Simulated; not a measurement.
**CH₃F₄OTa (SMILES C[O][Ta]([F])([F])([F])[F]): density, localisation and related maps**

The calculation's input:

```
crystal:
  periodic: [false, false, false]
  atoms:
    - symbol: C
      position_ang: [0.517633, -1.667486, 0.103760]
    - symbol: F
      position_ang: [-2.069216, 1.469127, -0.218668]
    - symbol: F
      position_ang: [-0.068537, 2.173286, -1.661830]
    - symbol: F
      position_ang: [-0.615273, 2.077564, 1.806667]
    - symbol: F
      position_ang: [1.501533, 2.231895, 0.366502]
    - symbol: O
      position_ang: [0.178349, -0.310804, 0.087339]
    - symbol: Ta
      position_ang: [-0.204540, 1.476917, 0.076195]
    - symbol: H
      position_ang: [1.603266, -1.773792, 0.246644]
    - symbol: H
      position_ang: [-0.010037, -2.169051, 0.928144]
    - symbol: H
      position_ang: [0.227754, -2.131039, -0.850551]
basis:
  gaussian:
    orbitals: def2-SVPD
hamiltonian:
  xc: {name: PBE0}
output:
  forces: true
  orbitals: {seedname: orbitals}
```

Launched as:

```sh
dft run input.yaml --threads 2 --pin off --max-ram 6090MiB --events-out events.jsonl --progress --plain --runs-dir runs
```

Geometry: PBE0-D4/def2-SVP; core potentials replace the inner electrons of Ta.

Method: isolated molecule in a Gaussian basis; Kohn-Sham density functional theory, functional PBE0.

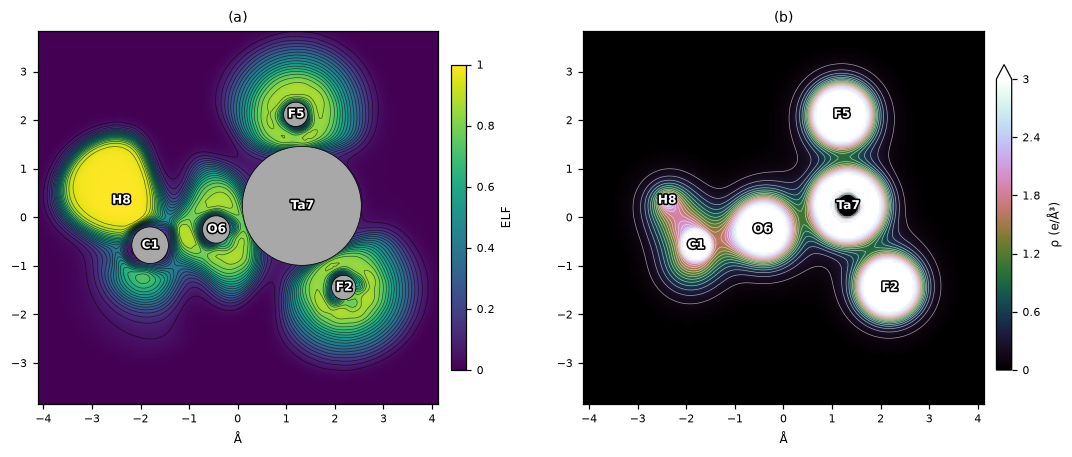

Figure 1. (a) electron localisation function; (b) electron density on the plane of atoms F5, Ta7 and O6. Grey discs cover the atomic cores in the ELF map.

Q: What do the fields say about this system?

A: The plane passes through C, F, O, Ta and H nuclei.
C–O (1.40 Å): the density is about 2 e/Å³ at the midpoint, with its minimum of 1.6 e/Å³ about 0.5 Å from C; the ELF peaks at about 0.90 between the atoms; a polar covalent bond.
Ta–O (1.83 Å): the density is about 1.2 e/Å³ at the midpoint; the ELF peaks at about 0.80 in the valence shell of O, 0.5 Å from its nucleus, and drops to about 0.25 between the two atoms.
Ta–F (1.89 Å): ρ at the midpoint is about 0.98 e/Å³; the ELF peaks at about 0.85 in the valence shell of F, 0.5 Å from its nucleus, and drops to about 0.20 between the two atoms.
C–H (1.10 Å): ρ is about 2 e/Å³ halfway; the ELF climbs to about 1 towards the hydrogen, as it does in any bond to H; a covalent bond by its length.

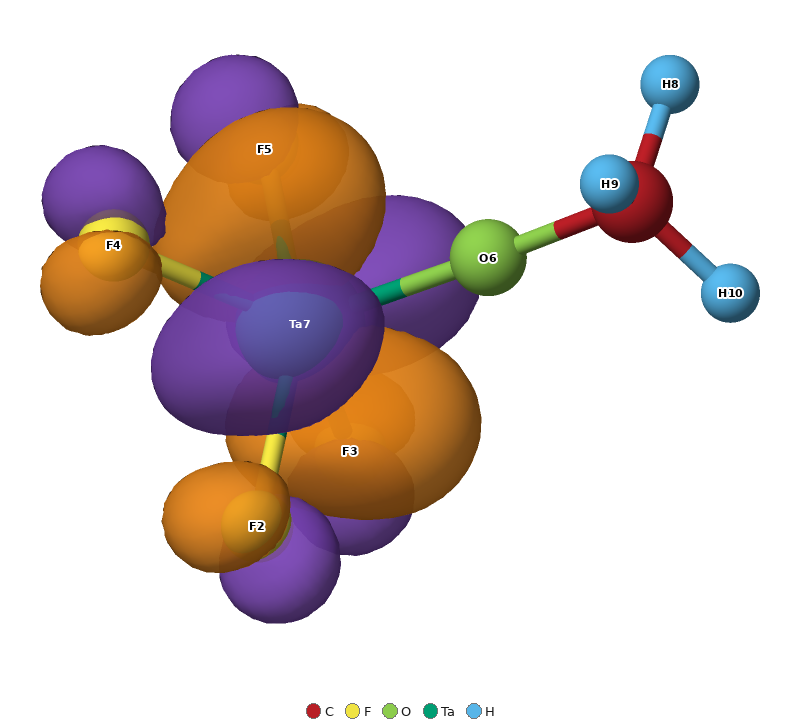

Figure 2. One frontier orbital at ±0.1 Å⁻³ᐟ² (orange and purple are the two phases), seen at a tilt.

Q: Which orbital is it: HOMO or LUMO?

A: The LUMO, at −1.96 eV. Its weight (Hirshfeld) is mainly on Ta7 (about 70 %), F5 (about 5 %), F2 (about 5 %), F3 (about 5 %) and F4 (about 5 %).

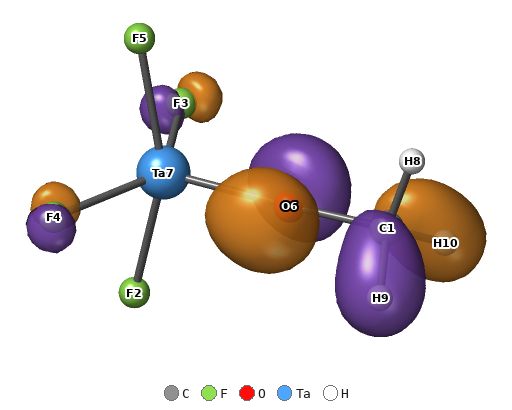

Figure 3. The HOMO−1 at ±0.2 Å⁻³ᐟ² (orange and purple are the two phases), seen at a tilt.

Q: What is the character of this orbital?

A: It lies mainly on O6 (about 45 %), C1 (about 20 %), H9 (about 10 %), H10 (about 10 %) and Ta7 (about 10 %). Its energy is −10.35 eV.

The run behind this (10 atoms in its input) took 9.3 s of wall time on 2 threads of Arm Neoverse V2. The host was shared with other jobs. The program was a development build.
